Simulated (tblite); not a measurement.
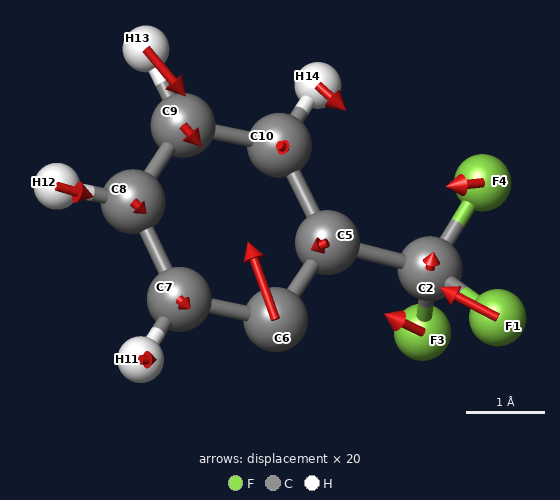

A relaxation of C7H4F3 (multiplicity 2). The starting structure is drawn; red arrows show the displacements, magnified 20 times. The two geometries are superimposed by the best rigid fit.

A ball-and-stick model, seen at a tilt.

All numbers below come from tblite, GFN2-xTB geometry optimisation, gas phase. 

What happened in the run?

C6 moves most after the best rigid fit: 0.054 Å. Largest moves by element: C 0.054 Å, F 0.042 Å, H 0.040 Å. Some distances before and after: C5–C6 1.404 → 1.367 Å, F1–C2 1.376 → 1.342 Å, C6–C7 1.388 → 1.361 Å, C2–F4 1.368 → 1.342 Å. Bond angles that change, for instance: C5–C6–C7 120.6° → 124.6°, C6–C7–C8 119.7° → 117.2°, C6–C7–H11 119.6° → 122.0°. Over 13 geometry steps the energy falls by 2.85 kcal/mol. Cost: 0.06 s on 1 thread of Arm Neoverse V2, with other jobs on the host.
